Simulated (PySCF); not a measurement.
## Excited-state calculation of C₄H₈OSi₂

- system: C₄H₈OSi₂, SMILES CC(=O)[SiH2]C#C[SiH3]
- method: TDDFT PBE0/def2-SVPD, vertical, gas phase, core orbitals frozen in the response (PySCF 2.14.0)

The geometry comes from this level: GFN2-xTB.

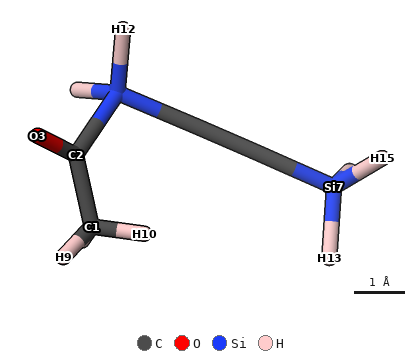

Figure 1. The input geometry (stick view, seen at a tilt; atoms are numbered from 1 in the order of the input).

### Input
```
{"job": {"kind": "uv", "xc": "PBE0", "basis": "def2-SVPD", "nstates": 6, "ntriplets": 2}, "charge": 0, "multiplicity": 1}
C     -2.138709    -0.781309     0.642329
C     -2.209676     0.722282     0.654727
O     -3.105080     1.321993     1.205268
Si    -0.823579     1.691700    -0.277909
C      0.710815     0.673979    -0.114655
C      1.710604    -0.001588     0.000742
Si     3.230693    -1.045064     0.166080
H     -2.083321    -1.129407    -0.387478
H     -3.000181    -1.221556     1.140997
H     -1.221550    -1.089130     1.142125
H     -1.210825     1.767983    -1.691634
H     -0.660122     3.007094     0.336149
H      2.801840    -2.429098     0.389107
H      3.995143    -0.928423    -1.077817
H      3.999535    -0.551466     1.310471
```

The first line tells a small driver script what to run in PySCF; the rest is the geometry in Å.

Hardware: 1 CPU thread, shared host.

Command:
```bash
OMP_NUM_THREADS=1 python <driver script> task.json out
```

### Log
```
coarse grid: 13640 points
cycle   1  E = -810.2765330274  dE =  5.683e-01  |g| = 7.672e-01  |ddm| = 6.704e+00
cycle   2  E = -809.8503171120  dE =  4.262e-01  |g| = 1.631e+00  |ddm| = 2.927e+00
cycle   3  E = -810.3986743653  dE = -5.484e-01  |g| = 1.869e-01  |ddm| = 2.070e+00
cycle   4  E = -810.4064239873  dE = -7.750e-03  |g| = 7.682e-02  |ddm| = 3.641e-01
cycle   5  E = -810.4074702423  dE = -1.046e-03  |g| = 4.613e-02  |ddm| = 1.454e-01
cycle   6  E = -810.4080033024  dE = -5.331e-04  |g| = 6.448e-03  |ddm| = 6.576e-02
cycle   7  E = -810.4080141515  dE = -1.085e-05  |g| = 1.637e-03  |ddm| = 1.417e-02
cycle   8  E = -810.4080148272  dE = -6.757e-07  |g| = 5.868e-04  |ddm| = 4.233e-03
final grid: 122872 points
cycle   9  E = -810.5205158545  dE = -8.090e-06  |g| = 1.004e-02  |ddm| = 8.525e-02
cycle  10  E = -810.5204538207  dE =  6.203e-05  |g| = 2.033e-02  |ddm| = 2.814e-02
cycle  11  E = -810.5205361826  dE = -8.236e-05  |g| = 1.766e-03  |ddm| = 1.905e-02
cycle  12  E = -810.5205369080  dE = -7.253e-07  |g| = 3.343e-04  |ddm| = 2.635e-03
cycle  13  E = -810.5205369267  dE = -1.877e-08  |g| = 2.045e-04  |ddm| = 7.428e-04
cycle  14  E = -810.5205369377  dE = -1.097e-08  |g| = 1.971e-05  |ddm| = 3.404e-04
cycle  15  E = -810.5205369378  dE = -1.271e-10  |g| = 5.351e-06  |ddm| = 6.371e-05
```

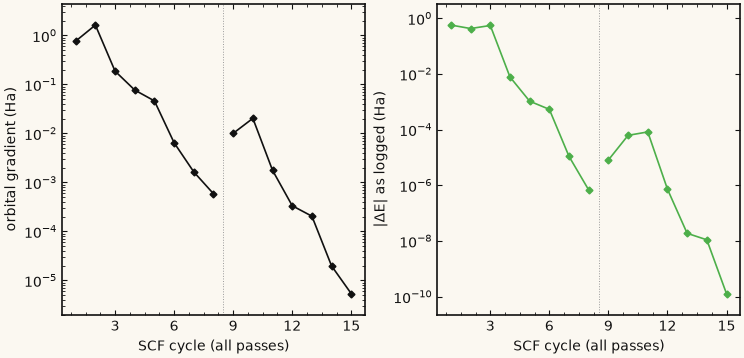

Figure 2. Convergence of the self-consistent field: orbital gradient and size of the energy change against the SCF cycle. The dotted line marks the change from a coarse to the final integration grid. The first 8 cycles use a coarse grid, the final grid takes over at cycle 9, and the field converges after 15 cycles in all.

```
converged SCF energy = -810.5205369378

Static polarisability (au): isotropic 106.990, principal 80.074 95.895 145.000

Singlet excitations
state   eV       nm        f      main configurations
  1   3.5015    354.1   0.00279   H->L 0.91
  2   5.1313    241.6   0.01119   H->L+1 0.56, H->L+2 0.33
  3   5.3168    233.2   0.10354   H->L+2 0.49, H->L+1 0.36
  4   5.6549    219.3   0.00340   H-1->L 0.41, H-1->L+1 0.38, H-1->L+2 0.09
  5   5.9362    208.9   0.02141   H-1->L+1 0.35, H-2->L 0.33, H-2->L+1 0.08
  6   5.9955    206.8   0.01463   H-2->L+1 0.32, H-2->L 0.28, H-1->L 0.19

Triplet excitations (Tamm-Dancoff, eV): 2.8162 4.4896
```

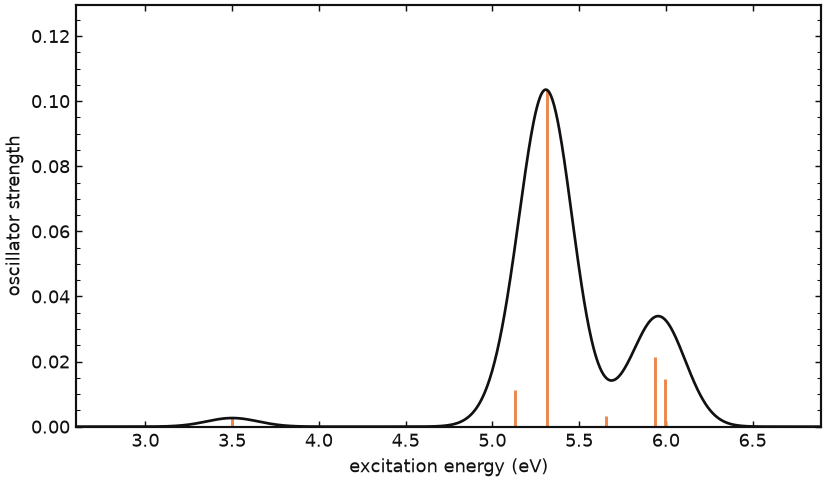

Figure 3. Computed excitations as sticks (degenerate states added up, dark ones marked on the axis), with a Gaussian envelope of 0.35 eV full width at half maximum, scaled to the tallest. Of the 6 states the lowest lies at 3.50 eV (f = 0.003); the strongest line is at 5.32 eV, or 233 nm (f = 0.104).

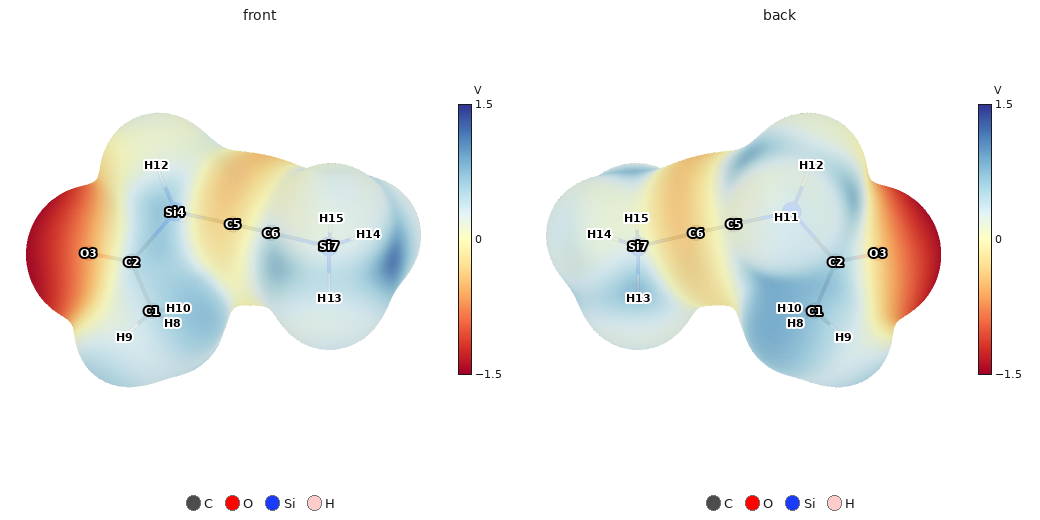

Figure 4. The electrostatic potential painted on the density surface at 0.001 e/bohr³, seen at a tilt and from behind; red is negative and blue positive. A positive charge is drawn to the negative regions and a negative charge to the positive ones. Its dipole moment is 2.91 D.

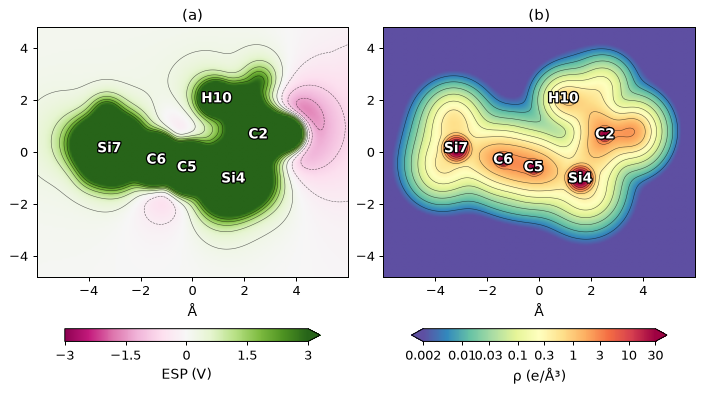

Figure 5. (a) molecular electrostatic potential; (b) total electron density on the plane of atoms C2, Si4 and C5. C–C (1.21 Å): ρ is about 2.7 e/Å³ halfway.

### Summary

```json
{"quantity": "outcome", "value": "converged"}
{"quantity": "total energy", "value": "−810.520537 hartree"}
{"quantity": "HOMO", "value": "−6.95 eV"}
{"quantity": "LUMO", "value": "−1.40 eV"}
{"quantity": "dipole moment", "value": "2.91 D"}
{"quantity": "mean polarisability", "value": "106.99 a.u."}
{"quantity": "lowest singlet excitation", "value": "3.50 eV"}
{"quantity": "wall time", "value": "38 s"}
{"quantity": "peak memory", "value": "0.82 GiB"}
```

Hardware: one thread of Arm Neoverse V2. The machine was shared with other jobs.
